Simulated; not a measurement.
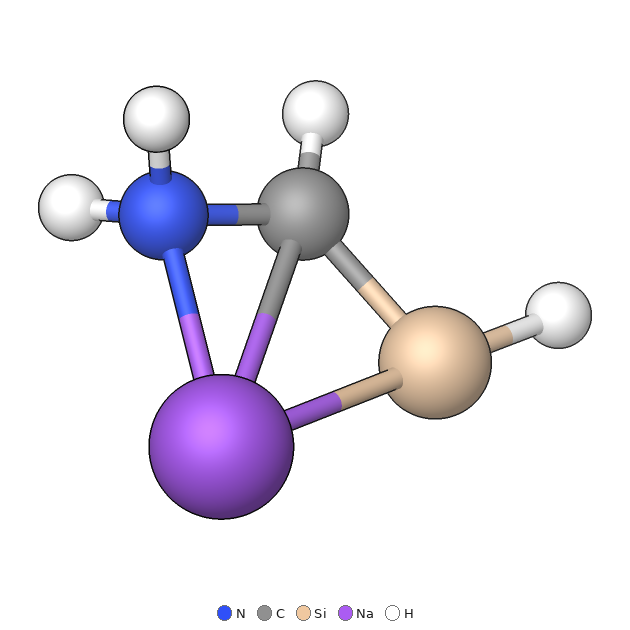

The geometry was computed by an optimisation with PBE-D4/def2-SVP. No frequency run is at hand to confirm it as a minimum. Method: RKS PBE-D4/def2-SVP.

### Give the dispersion correction at this level.

−17.0 kJ/mol.

### Give the dipole moment at this level.

6.55 D.

Timing: the run behind this (8 atoms in its input) took 72 s on 2 threads of Arm Neoverse V2. The host was shared with other jobs. The program was a development build.
